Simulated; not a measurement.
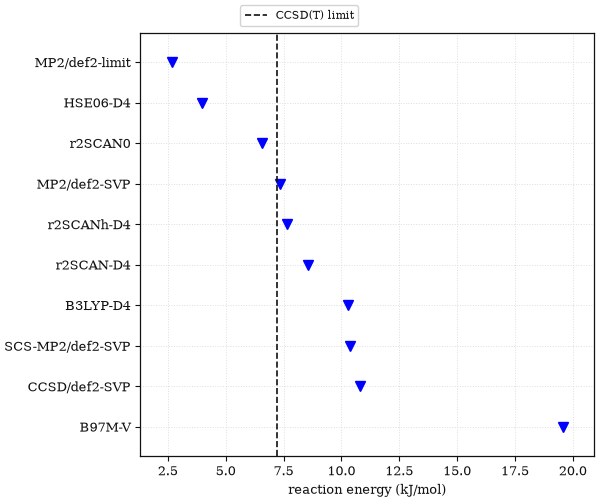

Electronic reaction energy of AlCl ([Al][Cl]) [singlet] + HI (I) → AlI ([Al][I]) [singlet] + HCl (Cl) (SMILES in brackets) at several levels (functionals in def2-TZVPP unless a basis is named), isolated molecules at PBE0-D4 triple-zeta geometries, minima by their frequencies, no zero-point or thermal terms. The line is frozen-core CCSD(T) at the basis limit (MP2 extrapolated from triple and quadruple zeta, plus CCSD(T) less MP2 in a smaller set). No dispersion term is added to r2SCAN0. The distance of MP2/def2-SVP, SCS-MP2/def2-SVP and CCSD/def2-SVP to the limit includes basis error. Core potentials past Kr.

### Which level comes closest to the line (CCSD(T) limit), and which misses most?

Closest MP2/def2-SVP (7.3 kJ/mol), against 7.2 kJ/mol; farthest B97M-V (19.6 kJ/mol).

### What range do the values span, the line included?

From 2.7 kJ/mol (MP2/def2-limit) to 19.6 kJ/mol (B97M-V).

Caveats: outer-core shells are correlated without core-valence functions, which makes the correlated values less sure; spin-orbit coupling is left out, and with I it can shift these values.
